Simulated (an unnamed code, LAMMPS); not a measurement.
The intrinsic-atomic-orbital charge (valence less population) computed for glassy 79B2O3-21CaO (mol %).

Level of theory: Kohn-Sham DFT, PBE, PAW (set soft_2), plane waves, in the unnamed code. Run with cutoff 420 eV, 1×1×1 k-mesh, fixed occupations, threads 4, outputs asked (dos, eigenvalues, forces, populations, stress), repeats 1×1×1. One k-point samples the zone, so gaps and level spacings can miss the band edges.

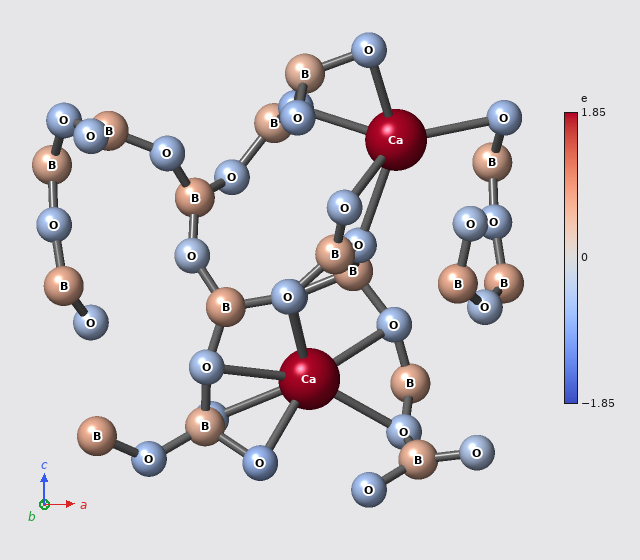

Atoms coloured by intrinsic-atomic-orbital charge (valence less population). Drawn is a slice 4 Å thick, seen along the normal of the ac plane.

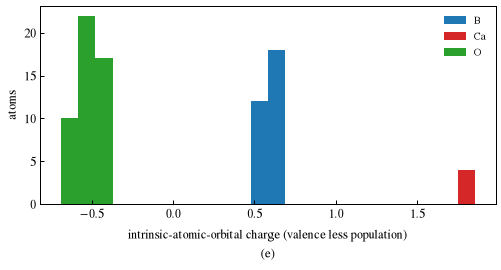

Intrinsic-atomic-orbital charge (valence less population) as a stacked histogram.

Q: Read off the main features.

Electrons move towards the most electronegative element, O, which turns negative. Of the intrinsic-atomic-orbital charge (valence less population) by atom, the largest in size is 1.85 e, on Ca34; means by element: B 0.59, Ca 1.84, O -0.51.

Measured cost of this study's runs, whether or not they are used above (Ca4B30O49, 83 atoms), on shared hosts:

| program | run | level | k-mesh | cutoff | hardware | runs | wall time |
| --- | --- | --- | --- | --- | --- | --- | --- |
| unnamed code | SCF and DOS | PBE | 1×1×1 | 420 eV | 4 threads of Arm Neoverse V2 | 2 | 9.1 to 10 s each |
| unnamed code | relaxation of atoms | PBE | 1×1×1 | 420 eV | 4 threads of Arm Neoverse V2 | 1 | 2.4 min |

[Hosts, paths, dates, database ids (printed as entryN), source tags and the programs' standing remarks are cut or masked in the printed files.]
